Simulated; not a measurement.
A series of calculations on BNH$_{4}$ClF

## 1. Relaxation

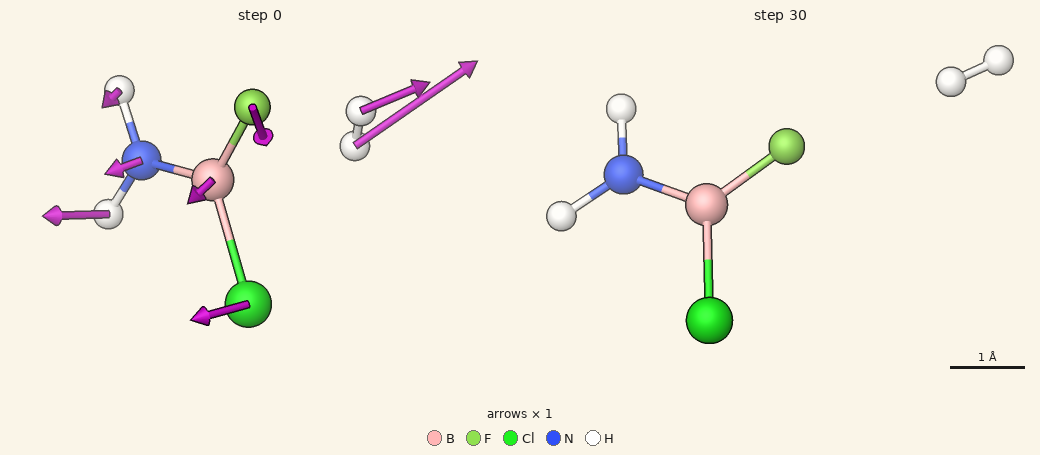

The structure of BNH₄ClF before (left) and after (right) a relaxation, at one scale. The purple arrows give the displacements, at their true length.

Style: ball-and-stick. Shown at a tilt.

The run was meant to prepare an end point of a later path (reaction) calculation, from a guessed geometry; whether the relaxed structure still is that end point isn't judged here.

Theory: RKS BLYP/def2-SVP. Set-up: no spin polarisation; force threshold 0.03 eV/Å; at most 50 steps.

> Describe what moved and what it gained.

After 28 accepted moves (30 points after the start) the energy has fallen by 5.61 kcal/mol. The largest force component goes from 1.5 to 0.018 eV/Å. The line search rejected the trial steps at points 18, 25 of the run, counted from 0. The forces were under the threshold at step 23 (counted from 0), but the run went on from there. An H atom moves most after the best rigid fit: 2.05 Å. By element the largest moves are H 2.05 Å, F 0.97 Å, Cl 0.90 Å, N 0.56 Å, B 0.51 Å. Some distances before and after: H–H 0.719 → 0.767 Å, B–F 1.335 → 1.347 Å, B–Cl 1.795 → 1.791 Å. The run took 82 s on 1 thread of Arm Neoverse V1, with other jobs on the host, peak memory 0.14 GiB.

## 2. Relaxation

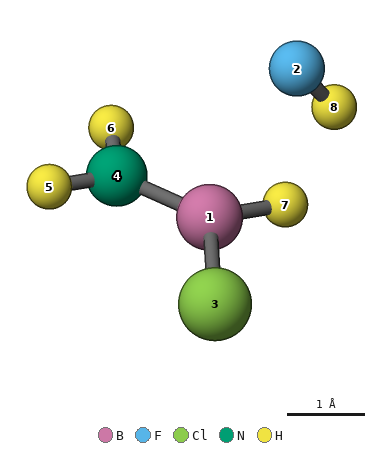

BNH4ClF, before the relaxation. A ball-and-stick model, seen at a tilt.

The run was meant to prepare an end point of a later path (reaction) calculation, from a guessed geometry; whether the relaxed structure still is that end point isn't judged here.

The calculation used an electronic-structure code, RKS BLYP/def2-SVP.

The input:
```yaml
crystal:
  periodic: [false, false, false]
  atoms:
    - { symbol: B, position_ang: [-0.015955, 0.473551, -0.450283] }
    - { symbol: F, position_ang: [-0.115249, 0.174619, 2.06074] }
    - { symbol: Cl, position_ang: [1.421108, -0.552048, -0.734321] }
    - { symbol: "N", position_ang: [-1.283376, 0.069893, -0.873196] }
    - { symbol: H, position_ang: [-1.474265, -0.850937, -1.275073] }
    - { symbol: H, position_ang: [-2.116335, 0.647632, -0.747731] }
    - { symbol: H, position_ang: [0.147647, 1.587531, -0.03171] }
    - { symbol: H, position_ang: [0.221725, 0.975258, 1.720775] }
basis:
  gaussian: { orbitals: def2-SVP }
hamiltonian:
  xc: blyp
relax:
  f_tol: 0.03
  max_steps: 50
output:
  orbitals: {}
```

Launched with:
```bash
dft run input.yaml --threads 1 --pin off --max-ram 2048MiB --backend cpu --events-out ev --progress --plain --runs-dir out
```

What does the optimiser find from here?

Over 8 accepted moves (9 points after the start) the energy falls by 1.83 kcal/mol. The largest force component goes from 0.49 to 0.021 eV/Å. The line search rejected the trial step at point 2 of the run, counted from 0. F2 moves most after the best rigid fit: 0.35 Å. Largest moves by element: F 0.35 Å, Cl 0.20 Å, H 0.14 Å, B 0.09 Å, N 0.03 Å. Some distances before and after: B1–H7 1.201 → 1.218 Å, F2–H8 0.933 → 0.943 Å, B1–Cl3 1.788 → 1.781 Å. Cost: 31 s on 1 thread of Arm Neoverse V1, with other jobs on the host, peak memory 0.14 GiB.

History of the run:

```tsv
step	E − E(0), kcal/mol	largest force component, eV/Å	note
0	0.00	0.4935	
1	-1.09	0.9124	
2	-0.94	1.3243	rejected
3	-1.32	0.7488	
4	-1.35	0.9271	
5	-1.62	0.1949	
6	-1.77	0.2733	
7	-1.79	0.0837	
8	-1.83	0.0587	
9	-1.83	0.0205
```

The structure at the end:

```xyz
8

B     0.0192    0.4288   -0.5212
F    -0.1382    0.3640    2.3571
Cl    1.4437   -0.5588   -0.9325
N    -1.2692    0.0575   -0.9001
H    -1.4809   -0.8115   -1.3948
H    -2.0924    0.6086   -0.6523
H     0.1995    1.4868    0.0540
H     0.1036    0.9502    1.6590
```

The end point in the same view:

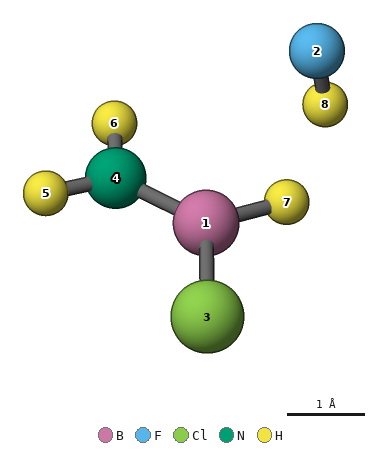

## 3. Path

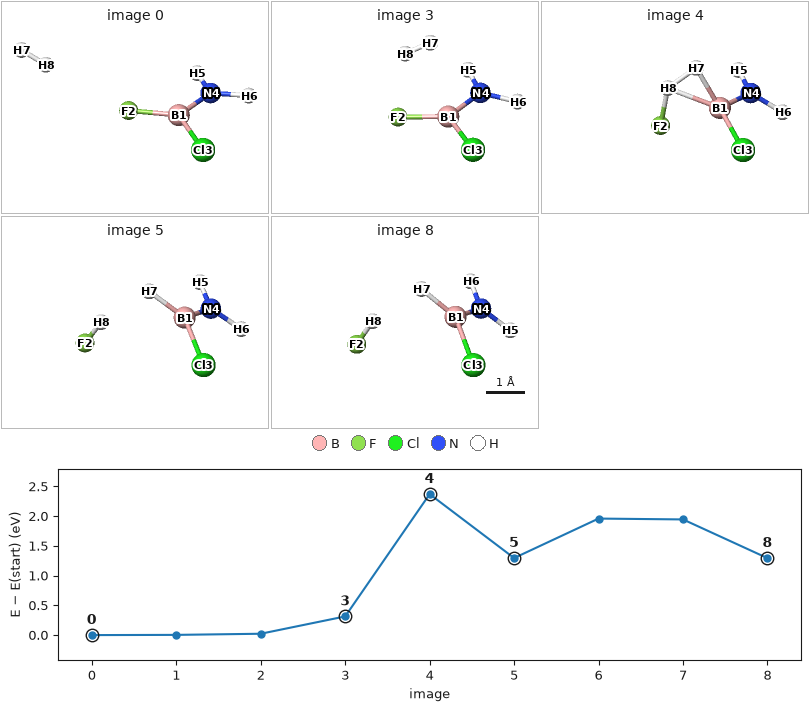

A nudged-elastic-band calculation for BNH$_{4}$ClF, made up at the start of BNH$_{2}$ClF and H₂. Images are numbered from 0 (start) to 8 (end). The picture is a ball-and-stick view, seen from a free direction.

Computed with an electronic-structure code, RKS BLYP/def2-SVP. Settings: 7 movable images; climbing image; force threshold 0.05 eV/Å; iteration limit 60; starting path through a guess of the saddle point.

Describe the mechanism and the energy profile.

Answer. The path has more than one stage, and so few images may leave a stage unresolved. Breaking: B1–F2 (1.35 → 1.71 at the top → 2.88 Å), H7–H8 (0.77 → 1.02 at the top → 1.70 Å). Forming: B1–H7 (4.56 → 1.38 at the top → 1.22 Å), F2–H8 (2.55 → 1.20 at the top → 0.94 Å). Forward barrier 2.37 eV, backward barrier 1.08 eV, with image 4 at the top; the reaction energy is +1.29 eV. The profile has 2 maxima (images 4, 6) with a dip at image 5 (+1.30 eV), so the process runs in steps. The band converged in 26 iterations. The largest component of the band force went from 35 to 0.031 eV/Å. The climbing image converged on the top of the path. Its vibrational analysis gives one imaginary mode (1060i cm⁻¹), as a transition state must have.

Limits of the set-up: the start holds two separate molecules, 2.6 Å apart at their closest, whose relative position is a soft coordinate and is computed without a dispersion correction.
